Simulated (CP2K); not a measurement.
# C2H3BrO (SMILES CC(=O)Br): r2SCAN/TZV2P-MOLOPT-SCAN-GTH (core potential)

Aim: the energy change on altering one bond length of C2H3BrO at r2SCAN/TZV2P-MOLOPT-SCAN-GTH (core potential), from 2 runs. 

The calculation is run with CP2K 2026.2.

## 1. The molecule

C2H3BrO: 7 atoms, total charge 0, spin state singlet. SMILES: `CC(=O)Br`. Geometry: relaxed at PBE0-D4/def2-TZVP.

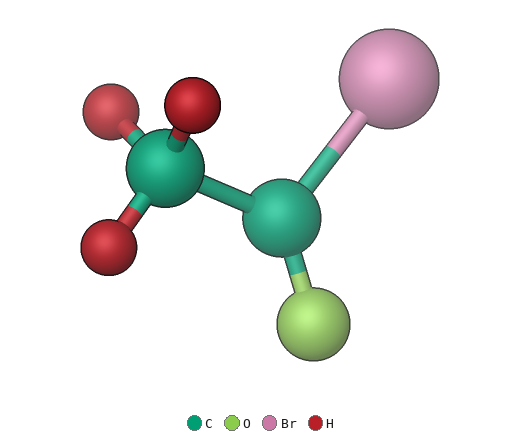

The structure, seen from a chosen angle (carbon teal, oxygen green, bromine pink, hydrogen red).

## 2. A single-point energy at r2SCAN/TZV2P-MOLOPT-SCAN-GTH (core potential)

File qs.inp:

```
&GLOBAL
  PROJECT_NAME qs
  RUN_TYPE ENERGY
  PRINT_LEVEL MEDIUM
&END GLOBAL

&FORCE_EVAL
  METHOD QUICKSTEP
  &DFT
    BASIS_SET_FILE_NAME BASIS_MOLOPT_UZH
    POTENTIAL_FILE_NAME POTENTIAL_UZH
    ! Quickstep
    &QS
      METHOD GPW
      EPS_DEFAULT 1.0E-10
    &END QS
    ! real-space grids
    &MGRID
      CUTOFF 550
      REL_CUTOFF 50
      NGRIDS 4
    &END MGRID
    &POISSON
      PERIODIC NONE
      POISSON_SOLVER MULTIPOLE
    &END POISSON
    &SCF
      SCF_GUESS ATOMIC
      EPS_SCF 1.0E-06
      MAX_SCF 150
      ADDED_MOS 5
      &DIAGONALIZATION
        ALGORITHM STANDARD
      &END DIAGONALIZATION
      &MIXING
        METHOD PULAY_MIXING
        ALPHA 0.4
        NBUFFER 4
      &END MIXING
    &END SCF
    &XC
      &XC_FUNCTIONAL
        &MGGA_X_R2SCAN
        &END MGGA_X_R2SCAN
        &MGGA_C_R2SCAN
        &END MGGA_C_R2SCAN
      &END XC_FUNCTIONAL
    &END XC
    ! extra output
    &PRINT
      &MOMENTS
        PERIODIC F
        REFERENCE COM
        MAX_MOMENT 1
      &END MOMENTS
      &MO ON
        ENERGIES T
        OCCUPATION_NUMBERS T
        NDIGITS 6
        &EACH
          QS_SCF 0
        &END EACH
        ADD_LAST NUMERIC
      &END MO
      &HIRSHFELD OFF
      &END HIRSHFELD
    &END PRINT
  &END DFT
  &SUBSYS
    ! box in angstrom
    &CELL
      ABC 9 9.9 10.1
      PERIODIC NONE
    &END CELL
    &COORD
      UNIT bohr
      C      0.5994589     1.1129542     0.4225806
      C     -0.6542610    -1.3821457     0.0611704
      O     -1.1517881    -2.9087798     1.5963272
      Br    -1.4966253    -1.9886344    -3.5277407
      H      1.0337747     1.3762308     2.4178101
      H     -0.6486863     2.6071984    -0.2560201
      H      2.3181648     1.1831575    -0.7141275
    &END COORD
    &TOPOLOGY
      &CENTER_COORDINATES
      &END CENTER_COORDINATES
    &END TOPOLOGY
    &KIND C
      BASIS_SET TZV2P-MOLOPT-SCAN-GTH-q4
      POTENTIAL GTH-SCAN-q4
    &END KIND
    &KIND O
      BASIS_SET TZV2P-MOLOPT-SCAN-GTH-q6
      POTENTIAL GTH-SCAN-q6
    &END KIND
    &KIND Br
      BASIS_SET TZV2P-MOLOPT-SCAN-GTH-q7
      POTENTIAL GTH-SCAN-q7
    &END KIND
    &KIND H
      BASIS_SET TZV2P-MOLOPT-SCAN-GTH-q1
      POTENTIAL GTH-SCAN-q1
    &END KIND
  &END SUBSYS
&END FORCE_EVAL
```

On the command line:

```
$ OMP_NUM_THREADS=1 cp2k.psmp qs.inp > qs.out
```

What it wrote:

```text
CP2K| version string:                                       CP2K version 2026.2
[...]
 GLOBAL| Method name                                                        CP2K
[...]
 GLOBAL| Run type                                                         ENERGY
[...]
 DFT| Spin restricted Kohn-Sham (RKS) calculation                            RKS
 DFT| Multiplicity                                                             1
[...]
 DFT| Charge                                                                   0
[...]
 FUNCTIONAL| MGGA_X_R2SCAN:
[...]
 FUNCTIONAL| MGGA_C_R2SCAN:
[...]
 QS| Method:                                                                 GPW
[...]
 QS| Density cutoff [a.u.]:                                                275.0
[...]
 QS| Relative density cutoff [a.u.]:                                        25.0
[...]
                             - Atoms:                                          7
[...]
                             - Spherical basis functions:                    158
[...]
 Number of electrons:                                                         24
[...]
     1 NoMix/Diag. 0.40E+00    2.1     0.93464308       -42.3488545394 -4.23E+01
[...]
    25 Pulay/Diag. 0.40E+00    2.4     0.00000060       -42.6145677364  2.24E-07
  *** SCF run converged in    25 steps ***
[...]
  Overlap energy of the core charge distribution:               0.00000155120198
  Self energy of the core charge distribution:               -101.42364218141849
  Core Hamiltonian energy:                                     27.87788973515730
  Hartree energy:                                              41.55032714870772
  Exchange-correlation energy:                                -10.61914399008832
  Total energy:                                               -42.61456773643982
[...]
                     Mulliken Population Analysis
 #  Atom  Element  Kind  Atomic population                           Net charge
       1     C        1          3.898619                              0.101381
       2     C        1          3.736466                              0.263534
       3     O        2          6.272837                             -0.272837
       4     Br       3          7.172334                             -0.172334
       5     H        4          0.982990                              0.017010
       6     H        4          0.968501                              0.031499
       7     H        4          0.968252                              0.031748
 # Total charge                             24.000000                  0.000000
[...]
  Dipole moment [Debye]
    X=  0.1323979E+01 Y=  0.2567708E+01 Z=  0.4897129E+00  Total=      2.9301646
 ENERGY| Total FORCE_EVAL ( QS ) energy [hartree]            -42.614567736439817
[...]
```

It took 64 s on 1 thread of Arm Neoverse V2, shared host; peak memory 1.5 GiB.

## 3. The distorted shape at the same level

File mol.inp:

```
&global
   project_name mol
   run_type ENERGY
   print_level MEDIUM
&end
&force_eval
   method QUICKSTEP
   &dft
      basis_set_file_name BASIS_MOLOPT_UZH
      potential_file_name POTENTIAL_UZH
      charge 0
      multiplicity 1
      &qs
         method GPW
         eps_default 1.0E-10
      &end
      &mgrid
         cutoff 550
         rel_cutoff 50
         ngrids 4
      &end
      &poisson
         periodic NONE
         poisson_solver MULTIPOLE
      &end
      &scf
         scf_guess ATOMIC
         eps_scf 1.0E-06
         max_scf 50
         &ot ON
            minimizer DIIS
            preconditioner FULL_ALL
         &end
         &outer_scf
            eps_scf 1.0E-06
            max_scf 5
         &end
      &end
      &xc
         &xc_functional
            &mgga_x_r2scan
            &end
            &mgga_c_r2scan
            &end
         &end
      &end
      &print
         &moments
            periodic F
            reference COM
            max_moment 1
         &end
         &mo_cubes
            nlumo 5
            nhomo -1
            write_cube F
         &end
         &hirshfeld OFF
         &end
      &end
   &end
   &subsys
      &cell
         abc [angstrom] 9 10.2 10.1
         periodic NONE
      &end
      &coord
         C      0.515371     0.351729     0.331352
         C     -0.148069    -0.968621     0.140102
         O     -0.411349    -1.776481     0.952472
         Br    -0.593829    -1.289561    -1.759068
         H      0.745201     0.491049     1.387182
         H     -0.343270     1.379670    -0.135480
         H      1.424871     0.388879    -0.270168
      &end
      &topology
         &center_coordinates
         &end
      &end
      &kind C
         basis_set TZV2P-MOLOPT-SCAN-GTH-q4
         potential GTH-SCAN-q4
      &end
      &kind O
         basis_set TZV2P-MOLOPT-SCAN-GTH-q6
         potential GTH-SCAN-q6
      &end
      &kind Br
         basis_set TZV2P-MOLOPT-SCAN-GTH-q7
         potential GTH-SCAN-q7
      &end
      &kind H
         basis_set TZV2P-MOLOPT-SCAN-GTH-q1
         potential GTH-SCAN-q1
      &end
   &end
&end
```

On the command line:

```
$ OMP_NUM_THREADS=1 cp2k.psmp -i mol.inp > mol.out 2>&1
```

What it wrote:

```text
CP2K| version string:                                       CP2K version 2026.2
[...]
 GLOBAL| Method name                                                        CP2K
[...]
 GLOBAL| Run type                                                         ENERGY
[...]
 DFT| Spin restricted Kohn-Sham (RKS) calculation                            RKS
 DFT| Multiplicity                                                             1
[...]
 DFT| Charge                                                                   0
[...]
 FUNCTIONAL| MGGA_X_R2SCAN:
[...]
 FUNCTIONAL| MGGA_C_R2SCAN:
[...]
 QS| Method:                                                                 GPW
[...]
 QS| Density cutoff [a.u.]:                                                275.0
[...]
 QS| Relative density cutoff [a.u.]:                                        25.0
[...]
                             - Atoms:                                          7
[...]
                             - Spherical basis functions:                    158
[...]
 Number of electrons:                                                         24
[...]
     1 OT DIIS     0.15E+00    2.1     0.16657178       -39.4379296551 -3.94E+01
[...]
    48 OT DIIS     0.15E+00    2.6     0.00000098       -42.5769090968 -3.63E-10
  *** SCF run converged in    48 steps ***
[...]
  Overlap energy of the core charge distribution:               0.00000130100263
  Self energy of the core charge distribution:               -101.42364218141849
  Core Hamiltonian energy:                                     27.63742450958254
  Hartree energy:                                              41.73712150086396
  Exchange-correlation energy:                                -10.52781422687121
  Total energy:                                               -42.57690909684057
[...]
                     Mulliken Population Analysis
 #  Atom  Element  Kind  Atomic population                           Net charge
       1     C        1          3.954264                              0.045736
       2     C        1          3.746395                              0.253605
       3     O        2          6.270300                             -0.270300
       4     Br       3          7.170787                             -0.170787
       5     H        4          0.990835                              0.009165
       6     H        4          0.886315                              0.113685
       7     H        4          0.981103                              0.018897
 # Total charge                             24.000000                  0.000000
[...]
  Dipole moment [Debye]
    X=  0.1339383E+01 Y=  0.2549449E+01 Z=  0.5020175E+00  Total=      2.9232959
[...]
 WARNING : did not converge in ot_eigensolver
 number of iterations          299  exceeded maximum
 current gradient / target gradient   6.9369095470840918E-004  /    1.0000000000000001E-005
[...]
 HOMO - LUMO gap [eV] :    4.846941
 ENERGY| Total FORCE_EVAL ( QS ) energy [hartree]            -42.576909096840573
[...]
```

Wall time 2 min (1 thread of Arm Neoverse V2, shared host); peak memory 1.1 GiB.

## 4. What came out

At r2SCAN/TZV2P-MOLOPT-SCAN-GTH (core potential):

```
                                                         quantity         value
                                        first shape: total energy  -42.61457 Eh
                                       first shape: dipole moment        2.93 D
                                         first shape: HOMO energy      -7.15 eV
                                         first shape: LUMO energy      -1.99 eV
                                       first shape: HOMO–LUMO gap       5.15 eV
                                    distorted shape: total energy  -42.57691 Eh
                                   distorted shape: dipole moment        2.92 D
                                     distorted shape: HOMO energy      -7.13 eV
                                     distorted shape: LUMO energy      -2.28 eV
                                   distorted shape: HOMO–LUMO gap       4.85 eV
energy change with the C1–H6 bond stretched from 1.091 to 1.418 Å      1.025 eV
```

In words: With the C1–H6 bond stretched from 1.091 to 1.418 Å the energy rises by 1.02 eV (24 kcal/mol). The first shape isn't relaxed at this level, so the change isn't measured from a minimum.
